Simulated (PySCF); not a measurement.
Geometry relaxation, with input and output: C₄H₄F₆

System: C₄H₄F₆.
Method: PBE0-D3(BJ)/def2-SVP geometry optimisation from a GFN2-xTB Hessian, gas phase (PySCF 2.14.0).

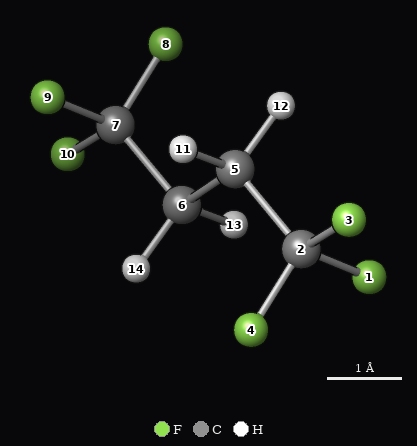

The structure as given in the input (ball-and-stick view, seen at a tilt; atoms are numbered from 1 in the order of the input). Bond lengths as drawn: C–C 1.52 to 1.53 Å, C–F 1.34 Å and C–H 1.09 Å.

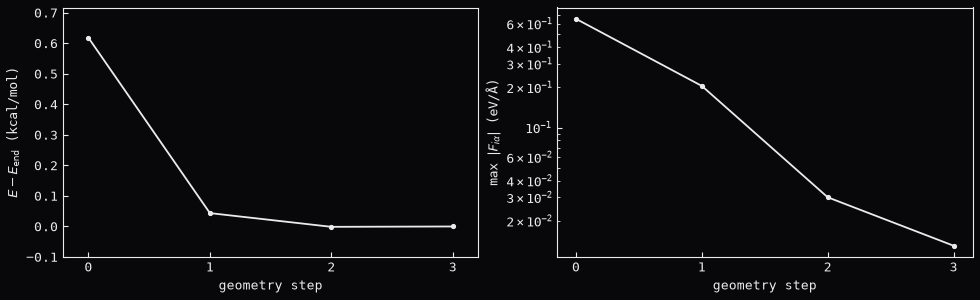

Progress of the relaxation, step by step (steps are counted from 0).

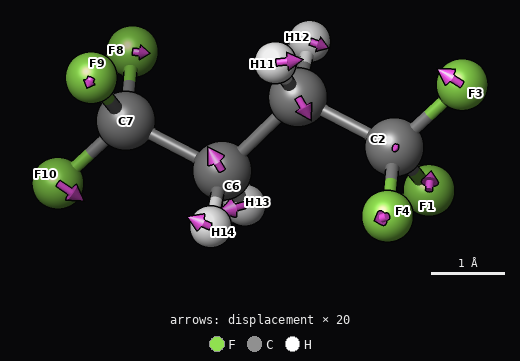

The starting structure with the displacements as pink arrows, magnified 20 times (ball-and-stick view, seen at a tilt). The two geometries are laid on each other by the best rigid fit. Over 3 geometry steps the energy falls by 0.62 kcal/mol. Largest force component: 0.65 eV/Å at the start, 0.013 eV/Å at the end. The largest move after the best rigid fit is that of F10, 0.024 Å. Largest moves by element: F 0.024 Å, C 0.021 Å, H 0.021 Å. Distances before and after: C2–C5 1.518 → 1.506 Å, C5–C6 1.529 → 1.518 Å, C5–H11 1.092 → 1.100 Å. (Atoms are counted from 1 in the order of the input.)

These pictures come from the run below.

The input
```
{"job": {"kind": "geom", "xc": "PBE0", "basis": "def2-SVP", "d3": "d3bj", "grid": 1, "maxiter": 40}, "charge": 0, "multiplicity": 1}
F      1.984407    -0.389991     1.631311
C      1.889708    -0.304246     0.297047
F      2.735299    -1.206476    -0.211596
F      2.359774     0.904539    -0.041128
C      0.469010    -0.524248    -0.191648
C     -0.469751     0.523256     0.407541
C     -1.889416     0.304951    -0.084769
F     -2.361163    -0.903805     0.251101
F     -1.980452     0.392111    -1.419173
F     -2.735828     1.207147     0.422418
H      0.476608    -0.460617    -1.282132
H      0.165936    -1.531295     0.103799
H     -0.479286     0.457535     1.497865
H     -0.165524     1.530666     0.114551
```

The first line tells a small driver script what to run in PySCF; the rest is the geometry in Å.

Launch command:
```bash
OMP_NUM_THREADS=1 python <driver script> task.json out
```

What the program printed
```
step      E/eV     max force
  0    -20480.08460   0.9994
  1    -20480.10951   0.2087
  2    -20480.11146   0.0357
  3    -20480.11141   0.0179
```

Trajectory as extended XYZ (Å, eV, eV/Å), 4 frames, from step=0 to step=3
```
14
Properties=species:S:1:pos:R:3:forces:R:3 step=0 energy=-20480.08460
F     1.9844   -0.3900    1.6313   -0.2050  -0.0410  -0.0860
C     1.8897   -0.3042    0.2970    0.2980  -0.1140  -0.0180
F     2.7353   -1.2065   -0.2116   -0.2230   0.0180  -0.0310
F     2.3598    0.9045   -0.0411   -0.2290  -0.0430  -0.0720
C     0.4690   -0.5242   -0.1916    0.4530   0.6530   0.6060
C    -0.4698    0.5233    0.4075   -0.4490  -0.6520  -0.6070
C    -1.8894    0.3050   -0.0848   -0.2980   0.1130   0.0200
F    -2.3612   -0.9038    0.2511    0.2280   0.0410   0.0720
F    -1.9805    0.3921   -1.4192    0.2030   0.0390   0.0850
F    -2.7358    1.2071    0.4224    0.2240  -0.0160   0.0330
H     0.4766   -0.4606   -1.2821    0.0050  -0.0320  -0.2250
H     0.1659   -1.5313    0.1038   -0.0500  -0.2220   0.0170
H    -0.4793    0.4575    1.4979   -0.0070   0.0340   0.2260
H    -0.1655    1.5307    0.1146    0.0510   0.2210  -0.0180
14
Properties=species:S:1:pos:R:3:forces:R:3 step=1 energy=-20480.10951
F     1.9788   -0.4076    1.6337    0.0710   0.0150  -0.0090
C     1.8958   -0.3050    0.3023   -0.2050   0.0120  -0.0370
F     2.7168   -1.2099   -0.2285    0.0630   0.0180   0.0270
F     2.3469    0.9084   -0.0356    0.0650  -0.0240   0.0300
C     0.4826   -0.5129   -0.1763   -0.0740  -0.0780  -0.0840
C    -0.4823    0.5138    0.3885    0.0730   0.0760   0.0870
C    -1.8961    0.3044   -0.0879    0.2040  -0.0120   0.0390
F    -2.3461   -0.9089    0.2525   -0.0640   0.0260  -0.0310
F    -1.9810    0.4049   -1.4193   -0.0710  -0.0140   0.0080
F    -2.7168    1.2096    0.4428   -0.0630  -0.0180  -0.0280
H     0.4958   -0.4708   -1.2770    0.0100  -0.0020   0.0610
H     0.1807   -1.5321    0.1122    0.0240   0.0500  -0.0140
H    -0.4942    0.4728    1.4894   -0.0100   0.0020  -0.0630
H    -0.1815    1.5329    0.0985   -0.0240  -0.0500   0.0150
14
Properties=species:S:1:pos:R:3:forces:R:3 step=2 energy=-20480.11146
F     1.9798   -0.3950    1.6317   -0.0090  -0.0020   0.0090
C     1.8924   -0.3040    0.2996    0.0300   0.0060   0.0080
F     2.7176   -1.2130   -0.2199   -0.0040  -0.0050  -0.0080
F     2.3526    0.9042   -0.0452   -0.0070   0.0090  -0.0010
C     0.4808   -0.5127   -0.1794   -0.0220  -0.0230  -0.0150
C    -0.4811    0.5119    0.3939    0.0230   0.0240   0.0130
C    -1.8924    0.3044   -0.0866   -0.0290  -0.0050  -0.0110
F    -2.3529   -0.9045    0.2550    0.0060  -0.0100   0.0030
F    -1.9788    0.3986   -1.4185    0.0090   0.0020  -0.0070
F    -2.7179    1.2123    0.4344    0.0040   0.0050   0.0080
H     0.4946   -0.4643   -1.2782    0.0010   0.0000   0.0100
H     0.1815   -1.5325    0.1045    0.0050   0.0120  -0.0020
H    -0.4959    0.4626    1.4927    0.0000   0.0000  -0.0090
H    -0.1810    1.5317    0.1111   -0.0050  -0.0120   0.0020
14
Properties=species:S:1:pos:R:3:forces:R:3 step=3 energy=-20480.11141
F     1.9796   -0.4060    1.6324   -0.0010   0.0010  -0.0040
C     1.8919   -0.3049    0.3009    0.0040  -0.0030   0.0020
F     2.7190   -1.2079   -0.2265   -0.0030   0.0010   0.0020
F     2.3481    0.9074   -0.0349   -0.0010  -0.0010  -0.0020
C     0.4798   -0.5142   -0.1786    0.0110   0.0130   0.0050
C    -0.4797    0.5148    0.3911   -0.0120  -0.0130  -0.0030
C    -1.8922    0.3045   -0.0867   -0.0040   0.0010   0.0010
F    -2.3486   -0.9065    0.2537    0.0030   0.0010   0.0010
F    -1.9809    0.4010   -1.4184    0.0020   0.0000   0.0010
F    -2.7185    1.2095    0.4382    0.0020  -0.0010  -0.0010
H     0.4940   -0.4698   -1.2772    0.0000   0.0010  -0.0030
H     0.1795   -1.5318    0.1096   -0.0020  -0.0050   0.0000
H    -0.4928    0.4712    1.4898    0.0000  -0.0010   0.0030
H    -0.1801    1.5324    0.1019    0.0020   0.0050   0.0000
```

Summary

```tsv
quantity	value
outcome	converged
total energy	−752.630219 hartree
hardware	1 CPU thread, shared host
wall time	42 s
peak memory	0.62 GiB
```

Hardware: one thread of Intel Xeon Platinum 8375C. The machine was shared with other jobs.
